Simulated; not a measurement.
A series of calculations on Si₂H₆O and related structures

## 1. Relaxation

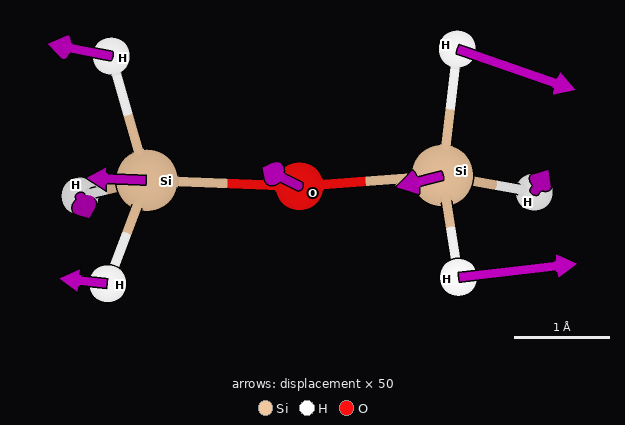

This is a relaxation of Si₂H₆O. The starting structure is drawn; purple arrows show the displacements, 50 times their true length. The two geometries are superimposed by the best rigid fit.

Style: ball-and-stick. Shown face on.

These are results of RKS PBE0-D4/def2-TZVP, not measurements. (force threshold 0.005 eV/Å; at most 200 steps)

### What happened in the run?

An H atom moves most after the best rigid fit: 0.027 Å. By element the largest moves are H 0.027 Å, O 0.014 Å, Si 0.013 Å. Near-neighbour distances that change, for instance: O–Si 1.642 → 1.634 Å. Over 4 geometry steps the energy falls by 0.11 kcal/mol. Largest force component: 0.39 eV/Å at the start, 0.0003 eV/Å at the end.

## 2. Relaxation

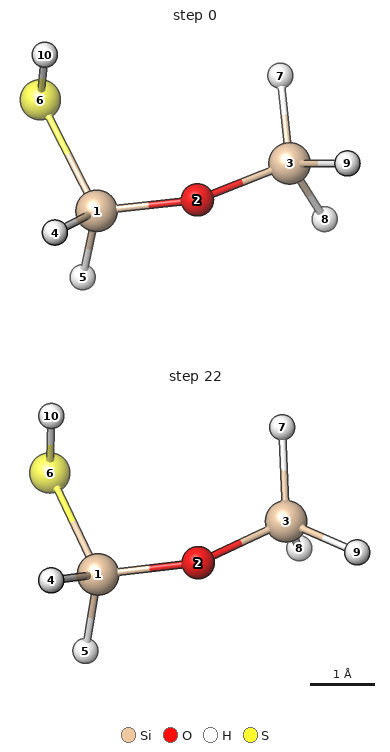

The structure of Si₂H₆SO before (top) and after (bottom) a relaxation, at one scale.

The picture is a ball-and-stick view, seen face on.

It is one of the separated products of a reaction.

Method: RKS PBE0-D4/def2-TZVP. Settings: force threshold 0.005 eV/Å; at most 200 steps.

Q: Describe what moved and what it gained.

A: Over 21 accepted moves (22 points after the start) the energy falls by 0.19 kcal/mol. Largest force component: 0.036 eV/Å at the start, 0.0019 eV/Å at the end. The line search rejected the trial step at point 9 of the run, counted from 0. H8 moves most after the best rigid fit: 0.71 Å. Largest moves by element: H 0.71 Å, S 0.36 Å, O 0.15 Å, Si 0.10 Å. Among the angles between lasting bonds that change: Si1–O2–Si3 147.4° → 141.1°. Among other motions, groups turn about O2–Si3 by about 25°.

## 3. Reaction

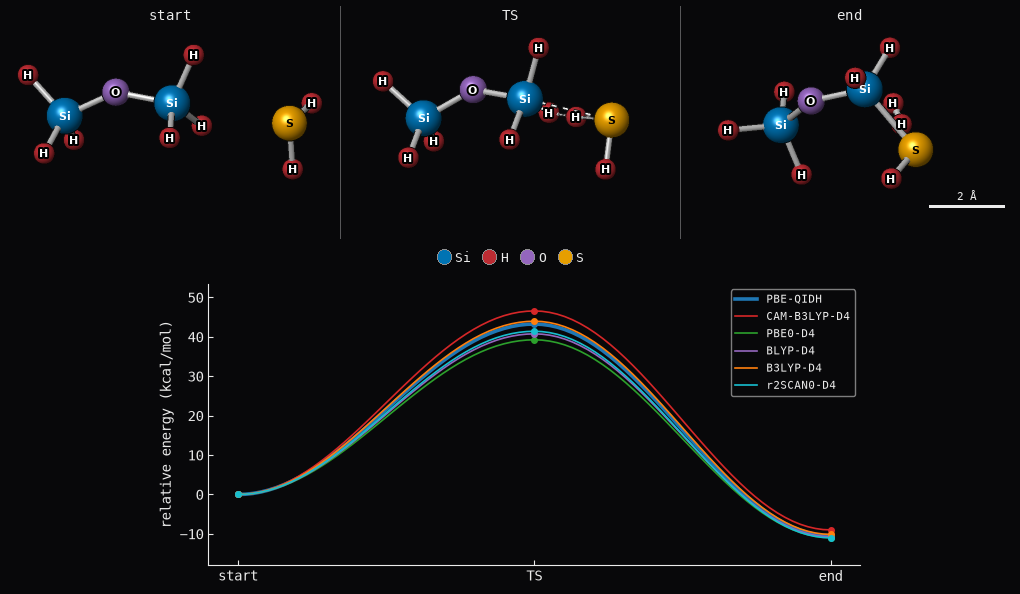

A reaction step of Si2H8SO, with its energy diagram. A ball-and-stick model, seen at a tilt. Dashed sticks mark bonds that form or break.

Stationary points at PBE0-D4/def2-TZVP, single-point energies with PBE-QIDH, CAM-B3LYP-D4, PBE0-D4, BLYP-D4, B3LYP-D4, r2SCAN0-D4 (def2-TZVPP where no basis is named). The energies are electronic, without zero-point or thermal terms, and both ends are the minima reached downhill from the saddle, with any fragments still in contact.

What happens, and what does it cost?

Answer. Counted by bonded pieces, the start holds H₂S + Si₂H₆O and the end holds H₂ + Si₂H₆SO. From the start over the saddle to the end, bonds form: S–Si (3.41 → 2.46 → 2.13 Å), H–H (3.25 → 0.92 → 0.75 Å). Bonds break: H–Si (1.49 → 1.72 → 3.80 Å), H–S (1.34 → 1.80 → 3.20 Å). The saddle has one imaginary mode, 906i cm⁻¹. With PBE-QIDH the barrier is 43.3 kcal/mol from the start and 53.7 kcal/mol from the end, and the end lies 10.5 kcal/mol below the start.

| level | barrier from the start (kcal/mol) | barrier from the end (kcal/mol) | the end less the start (kcal/mol) |
| --- | --- | --- | --- |
| PBE-QIDH | 43.3 | 53.7 | −10.5 |
| CAM-B3LYP-D4 | 46.6 | 55.6 | −9.0 |
| PBE0-D4 | 39.3 | 50.2 | −10.9 |
| BLYP-D4 | 40.8 | 51.5 | −10.7 |
| B3LYP-D4 | 44.0 | 54.1 | −10.1 |
| r2SCAN0-D4 | 41.4 | 52.4 | −11.0 |

Limits of the set-up: the start holds two separate molecules, 3.2 Å apart at their closest, whose relative position is a soft coordinate.

Time and hardware: 23 timed runs behind this (inputs of 9 to 12 atoms) took 1.7 s to 2.3 min of wall time each (median 3.3 s), on 4 threads of Arm Neoverse V2. Among them: BLYP-D4/def2-TZVPP (3 runs, 12 atoms), 1.7 to 2.1 s each; B3LYP-D4/def2-TZVPP (3 runs, 12 atoms), 2.2 to 2.8 s each; CAM-B3LYP-D4/def2-TZVPP (3 runs, 12 atoms), 2.6 to 3.3 s each; r2SCAN0-D4/def2-TZVPP (3 runs, 12 atoms), 4.1 to 4.9 s each; PBE0-D4/def2-TZVP relaxation (2 runs, 9 to 10 atoms), 7 to 58 s each; PBE0-D4/def2-TZVP vibrational analysis (3 runs, 12 atoms), 2 to 2.3 min each. Launch command: `dft run in.yaml --threads 4 --pin off --events-out ev --progress --plain --max-ram 9574MiB`. The times give a sense of scale, and aren't a controlled comparison. The hosts were shared, and the program was a development build.
